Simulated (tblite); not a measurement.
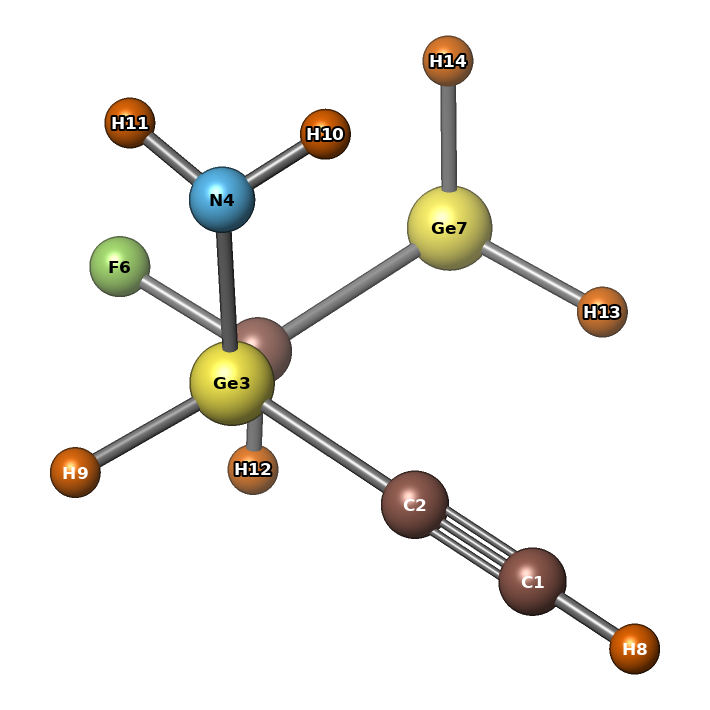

C5 lies behind Ge3. The molecule seen nearly along the Ge3–C5 bond, Ge3 in front. Distant atoms are faded towards the background colour. Computed geometry: GFN2-xTB optimisation. A GFN2-xTB frequency run at this geometry shows a minimum.

> What is the torsion angle N4–Ge3–C5–Ge7? The sign is positive where the front bond must turn clockwise to cover the back bond.

58°, synclinal (gauche). The bonds about Ge3–C5 are staggered.

The GFN2-xTB harmonic vibrations run behind this (15 atoms in its input) took 0.55 s of wall time on one thread of Arm Neoverse V1, with a peak memory of 0.18 GiB. The host was shared with other jobs.
